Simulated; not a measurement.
Input of the run:

```
crystal:
  lattice:
    - [6.564245565, 0.0, 0.0]
    - [-3.2821227825, 5.684803416, 0.0]
    - [0.0, 0.0, 3.2755034069]
  atoms:
    - { symbol: Sn, position: [0.0, 0.0, 0.0] }
    - { symbol: S, position: [0.3333333333, 0.6666666667, 0.0] }
    - { symbol: S, position: [0.6666666667, 0.3333333333, 0.0] }
    - { symbol: S, position: [0.5, 0.0, 0.5] }
    - { symbol: S, position: [0.5, 0.5, 0.5] }
    - { symbol: S, position: [0.0, 0.5, 0.5] }
basis:
  ecutwfc: 420
kpoints:
  mp_grid: { grid: [6, 6, 10] }
  band_path:
    path:
      - [[0.0, 0.0, 0.0], [0.5, 0.0, 0.0], [0.33333333, 0.33333333, 0.0], [0.0, 0.0, 0.0], [0.0, 0.0, 0.5], [0.5, 0.0, 0.5], [0.33333333, 0.33333333, 0.5], [0.0, 0.0, 0.5]]
      - [[0.5, 0.0, 0.5], [0.5, 0.0, 0.0]]
      - [[0.33333333, 0.33333333, 0.5], [0.33333333, 0.33333333, 0.0]]
    npoints: 14
hamiltonian:
  xc: pbe
scf:
  occupations: { method: gaussian, width: 0.1 }
  n_extra_bands: 15
output:
  forces: true
  stress: true
  eigenvalues: true
  populations: true
  dos: { projected: true, de: 0.02, nscf_kmesh: { grid: [8, 8, 12] } }
  bader: true
  write_density: true
  write_potential: true
  elf: true
  volumetric_format: npy
```

Run as:
```bash
dft run input.yaml --threads 1 --pin off --max-ram 2560MiB --backend cpu --events-out ev --progress --plain --runs-dir out
```

Predict the main features of the band structure. The path is Γ–M–K–Γ–A–L–H–A|L–M|H–K.

A metal: 4 bands cross the Fermi level along this path. Bands cross the Fermi level on Γ–M, M–K, K–Γ, Γ–A, A–L, H–A, L–M and H–K, and not on L–H. At Γ the nearest levels lie 1.16 eV below and 2.02 eV above the Fermi level.

The structure is an invented one, so it need not be a known or stable phase.

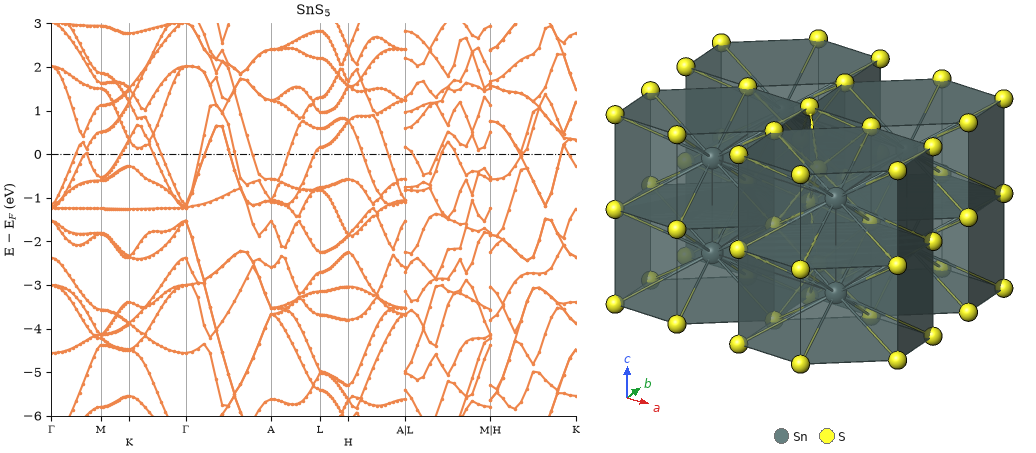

Band structure, beside the structure. Energies are counted from the Fermi level.

Run time: the PBE single point behind this (6 atoms in its input) took 40 s of wall time on one thread of Intel Xeon 6975P-C (Granite Rapids), with a peak memory of 0.63 GiB. The host was shared, and the program was a development build.
